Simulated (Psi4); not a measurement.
# RbCl (SMILES [Cl][Rb]) at 3 levels

Wanted: a comparison of 3 runs (ULC-BOP/STO-3G, B97-D3(BJ)/def2-TZVPP, LCCD/def2-SVP) of RbCl. 

The results are computed with Psi4 1.11.

3 further runs of the same task are left out: 1 that didn't finish, 2 set aside as unsound or not needed.

### Step 1. The molecule

The species is RbCl (2 atoms), meant as a singlet with charge 0. As SMILES, `[Cl][Rb]`. The shape comes from GFN2-xTB, which is rough for such elements, and wasn't checked as a minimum.

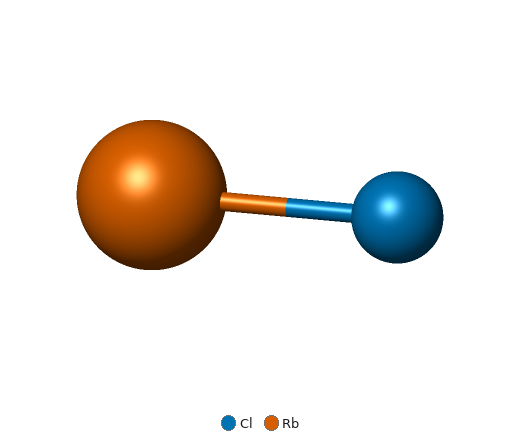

The structure, seen from a chosen angle (chlorine blue, rubidium orange).

### Step 2. The energy at ULC-BOP/STO-3G (ddCOSMO dichloromethane) (run 1)

File job.json:

```json
{
  "schema_name": "qcschema_input",
  "schema_version": 1,
  "molecule": {
    "schema_name": "qcschema_molecule",
    "schema_version": 2,
    "symbols": ["Cl", "Rb"],
    "geometry": [0.0, 0.0, 0.0, 0.0, 0.0, 5.13026628],
    "molecular_charge": 0,
    "molecular_multiplicity": 1,
    "fix_symmetry": "c1",
    "fix_com": true,
    "fix_orientation": true
  },
  "driver": "energy",
  "model": {
    "method": "lc-bop",
    "basis": "STO-3G"
  },
  "keywords": {
    "reference": "uks",
    "scf_type": "direct",
    "ddx": true,
    "ddx_model": "cosmo",
    "ddx_solvent": "dichloromethane",
    "ddx_radii_set": "uff"
  }
}
```

Launch:

```bash
$ psi4 --qcschema job.json -n 1 --memory 1600MB
```

stdout:

```text
[...]
  Running in c1 symmetry.
[...]
  Nuclear repulsion =  122.605721744330197
[...]
  Multiplicity = 1
[...]
  Nalpha       = 27
  Nbeta        = 27
[...]
    Number of basis functions: 31
[...]
   @DF-UKS iter   1: -3486.95126629541483   -8.20510e-01   2.70230e-03 ADIIS/DIIS
[...]
   @UKS iter  12: -3363.46037871574481   -1.18544e-08   2.33891e-07 DIIS
[...]
   @S^2 Observed:                7.105427358E-15
[...]
    Orbital Energies [Eh]
    ---------------------
    Alpha Occupied:
       1A   -536.141450     2A    -99.500149     3A    -69.495861
       4A    -64.516153     5A    -64.516153     6A    -64.515563
       7A    -10.077494     8A     -8.867181     9A     -7.941320
      10A     -7.941320    11A     -7.939084    12A     -6.711196
      13A     -6.706837    14A     -6.706837    15A     -3.230520
      16A     -3.230520    17A     -3.228912    18A     -3.228912
      19A     -3.228388    20A     -1.272973    21A     -0.730762
      22A     -0.704961    23A     -0.704961    24A     -0.658693
      25A     -0.206873    26A     -0.202040    27A     -0.202040
    Alpha Virtual:
[...]
  @UKS Final Energy: -3363.46037871574481
   => Energetics <=
    Nuclear Repulsion Energy =            122.6057217443301965
    One-Electron Energy =               -4930.2239889695483726
    Two-Electron Energy =                1558.2676814154772273
    DFT Exchange-Correlation Energy =    -114.0610546510351639
    Empirical Dispersion Energy =           0.0000000000000000
    VV10 Nonlocal Energy =                  0.0000000000000000
    DD Solvation Energy =                 -0.0487382549690167
    Total Energy =                      -3363.4603787157448096
[...]
 Multipole Moments:
 ------------------------------------------------------------------------------------
     Multipole            Electronic (a.u.)      Nuclear  (a.u.)        Total (a.u.)
 ------------------------------------------------------------------------------------
 L = 1.  Multiply by 2.5417464519 to convert [e a0] to [Debye]
 Dipole X            :         -0.0000000            0.0000000           -0.0000000
 Dipole Y            :          0.0000000            0.0000000            0.0000000
 Dipole Z            :       -185.2865078          189.8198524            4.5333446
 Magnitude           :                                                    4.5333446
[...]
```

The result, in JSON:

```text
{
 "driver": "energy",
 "model": {
  "method": "lc-bop",
  "basis": "STO-3G"
 },
 "success": true,
 "return_result": -3363.460378715745,
 "properties": {
  "calcinfo_nbasis": 31,
  "calcinfo_nmo": 31,
  "calcinfo_nalpha": 27,
  "calcinfo_nbeta": 27,
  "calcinfo_natom": 2,
  "nuclear_repulsion_energy": 122.6057217443302,
  "return_energy": -3363.460378715745,
  "scf_one_electron_energy": -4930.223988969548,
  "scf_two_electron_energy": 1558.2676814154772,
  "scf_xc_energy": -114.06105465103516,
  "scf_dipole_moment": [-8.05340467431988e-15, 3.624540242809324e-15, 4.533344588764663],
  "scf_total_energy": -3363.460378715745,
  "scf_iterations": 12
 }
}
```

Run time: 6.6 s. Hardware: 1 thread of AMD EPYC 7R43 (Zen 3), shared host; peak memory 0.22 GiB.

### Step 3. The response to a field at B97-D3(BJ)/def2-TZVPP (core potential) (run 2)

File job.inp:

```
memory 1600 mb

molecule m {
  0 1
  Cl     0.00000000     0.00000000     0.00000000
  Rb     0.00000000     0.00000000     5.13026628
  units bohr
  symmetry c1
  no_reorient
  no_com
}

set scf_type pk

properties('b97-d3bj/def2-TZVPP', properties=['dipole_polarizabilities'])
print_variables()
```

Launch:

```bash
$ psi4 -n 1 job.inp job.out
```

job.out:

```text
[...]
    !!!  WARNING: ECP capability is in beta. Please check occupations closely.  !!!
[...]
  Running in c1 symmetry.
[...]
  Nuclear repulsion =   29.823013397269509
[...]
  Multiplicity = 1
[...]
  Nalpha       = 13
  Nbeta        = 13
[...]
    Number of basis functions: 82
[...]
   @RKS iter   1:  -484.33135848360672   -4.71611e-01   6.88104e-03 DIIS/ADIIS
[...]
   @RKS iter   8:  -484.46893187263930   -1.20861e-07   6.29793e-07 DIIS
[...]
    Orbital Energies [Eh]
    ---------------------
    Doubly Occupied:
       1A   -100.475624     2A     -9.073951     3A     -6.902723
       4A     -6.902723     5A     -6.902667     6A     -1.191251
       7A     -0.618947     8A     -0.593871     9A     -0.593871
      10A     -0.565020    11A     -0.176615    12A     -0.172996
      13A     -0.172996
[...]
  @RKS Final Energy:  -484.46893187263930
   => Energetics <=
    Nuclear Repulsion Energy =             29.8230133972695093
    One-Electron Energy =                -737.6075806462472428
    Two-Electron Energy =                 255.5371038657101508
    DFT Exchange-Correlation Energy =     -32.2199798577842813
    Empirical Dispersion Energy =          -0.0014886315874387
    VV10 Nonlocal Energy =                  0.0000000000000000
    Total Energy =                       -484.4689318726393026
[...]
 Multipole Moments:
 ------------------------------------------------------------------------------------
     Multipole            Electronic (a.u.)      Nuclear  (a.u.)        Total (a.u.)
 ------------------------------------------------------------------------------------
 L = 1.  Multiply by 2.5417464519 to convert [e a0] to [Debye]
 Dipole X            :         -0.0000000            0.0000000           -0.0000000
 Dipole Y            :          0.0000000            0.0000000            0.0000000
 Dipole Z            :        -42.2669879           46.1723965            3.9054086
 Magnitude           :                                                    3.9054086
[...]
```

It took 9.9 s on 1 thread of AMD EPYC 7R43 (Zen 3), shared host; peak memory 0.38 GiB.

### Step 4. The energy at LCCD/def2-SVP (density fitting, core potential, density fitting for correlation) (run 3)

File clrb.dat:

```
memory 1.6 GB

molecule m {
  Cl     0.000000     0.000000     0.000000
  Rb     0.000000     0.000000     2.714820
}

set scf_type dfdirj+link
set num_frozen_docc 5
set cc_type df

e, wfn = energy('lccd/def2-SVP', return_wfn=True)
```

Launch:

```bash
$ psi4 -n 1 clrb.dat clrb.out
```

clrb.out:

```text
[...]
    !!!  WARNING: ECP capability is in beta. Please check occupations closely.  !!!
[...]
  Running in c2v symmetry.
[...]
  Nuclear repulsion =   29.823013397761176
[...]
  Multiplicity = 1
[...]
  Nalpha       = 13
  Nbeta        = 13
[...]
    Number of basis functions: 42
[...]
   @RHF iter   1:  -483.18562485736709   -8.55582e-01   1.07453e-02 DIIS/ADIIS
[...]
   @RHF iter  10:  -483.23279263183713   -2.16005e-12   3.75238e-09 DIIS
[...]
    Orbital Energies [Eh]
    ---------------------
    Doubly Occupied:
       1A1  -104.626000     2A1   -10.387366     3A1    -7.861161
       1B2    -7.860710     1B1    -7.860710     4A1    -1.572064
       5A1    -0.917826     2B2    -0.808063     2B1    -0.808063
       6A1    -0.792375     7A1    -0.327598     3B1    -0.322515
       3B2    -0.322515
[...]
  @RHF Final Energy:  -483.23279263183713
   => Energetics <=
    Nuclear Repulsion Energy =             29.8230133977611764
    One-Electron Energy =                -737.1776782818192260
    Two-Electron Energy =                 224.1218722522209532
    Total Energy =                       -483.2327926318370714
[...]
 Multipole Moments:
 ------------------------------------------------------------------------------------
     Multipole            Electronic (a.u.)      Nuclear  (a.u.)        Total (a.u.)
 ------------------------------------------------------------------------------------
 L = 1.  Multiply by 2.5417464519 to convert [e a0] to [Debye]
 Dipole X            :          0.0000000            0.0000000            0.0000000
 Dipole Y            :          0.0000000            0.0000000            0.0000000
 Dipole Z            :         52.4370200          -48.3059292            4.1310908
 Magnitude           :                                                    4.1310908
[...]
	DF-MP2 Total Energy (a.u.)         :  -483.41979887830848
[...]
```

It took 3.6 s on 1 thread of AMD EPYC 7R43 (Zen 3), shared host; peak memory 0.19 GiB.

### Step 5. All runs side by side

```
run                                                                             level            task  radii   energy (Eh)  dipole moment (D)  HOMO energy (eV)  LUMO energy (eV)  wall time
  1                                          ULC-BOP/STO-3G (ddCOSMO dichloromethane)          energy    UFF  -3363.460379              11.52             -5.50              7.70      6.6 s
  2                                            B97-D3(BJ)/def2-TZVPP (core potential)  polarizability      –   -484.468932               9.93             -4.71             -1.69      9.9 s
  3  LCCD/def2-SVP (density fitting, core potential, density fitting for correlation)          energy      –   -483.438638                  –             -8.78             -0.24      3.6 s
```

### Step 6. Summary of results

| quantity | value |
| --- | --- |
| run 3: total energy | -483.43864 Eh |
| run 3: HOMO energy (Hartree–Fock orbitals) | -8.78 eV |
| run 3: LUMO energy (Hartree–Fock orbitals) | -0.24 eV |
| run 3: HOMO–LUMO gap (Hartree–Fock orbitals) | 8.54 eV |
| run 3: correlation energy (5 core orbitals frozen) | -205.8 mEh |

**Reading.** Totals of different functionals can't be ranked against each other. Some runs of one species differ in core potentials or relativity; totals across that change don't compare. In run 1 the basis is minimal, so the values are rough. In run 1 relativity is left out where basis or elements ask for it. All runs together took 20 s, the longest 9.9 s.
